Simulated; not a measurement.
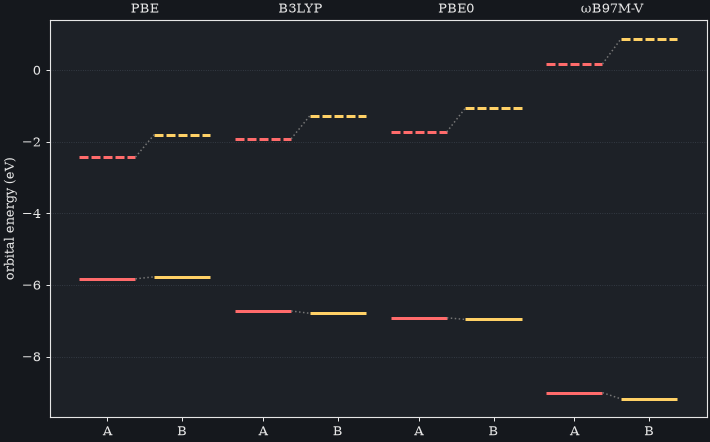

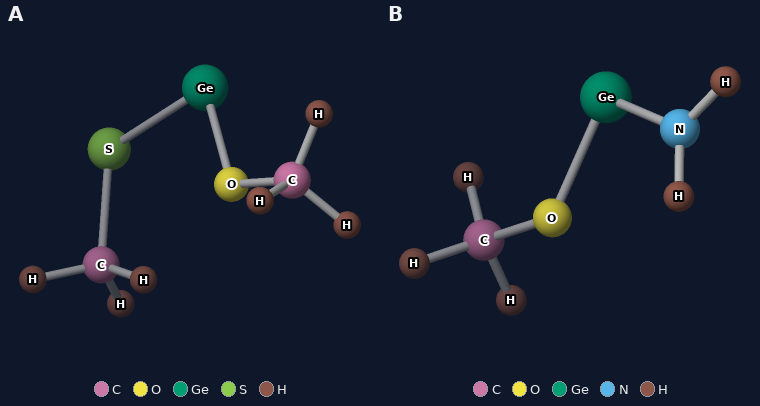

One change: A, C₂H₆GeOS (SMILES C[O][Ge][S]C), becomes B, CH₅GeNO (SMILES C[O][Ge][NH2]). CH₃S (bound through S) on Ge is replaced by NH₂. HOMO (solid) and LUMO (dashed) computed in def2-TZVPP at PBE0-D4/def2-TZVP geometries, both minima by their frequencies, gas phase. Empty levels above zero depend strongly on the basis.

### What does the change do to HOMO and LUMO?

PBE: the HOMO rises by 0.06 eV, the LUMO rises by 0.63 eV, and the separation goes from 3.40 to 3.97 eV. B3LYP: the HOMO falls by 0.06 eV, the LUMO rises by 0.64 eV, and the separation goes from 4.81 to 5.52 eV. PBE0: the HOMO falls by 0.05 eV, the LUMO rises by 0.67 eV, and the separation goes from 5.19 to 5.91 eV. ωB97M-V: the HOMO falls by 0.18 eV, the LUMO rises by 0.71 eV, and the separation goes from 9.18 to 10.06 eV.

### Do the functionals agree on the effect?

Not on every direction; the HOMO shift lies between −0.18 and 0.06 eV and the LUMO shift between 0.63 and 0.71 eV, while the separations themselves differ by up to 6.1 eV between functionals.

Note: one conformer of each flexible molecule.
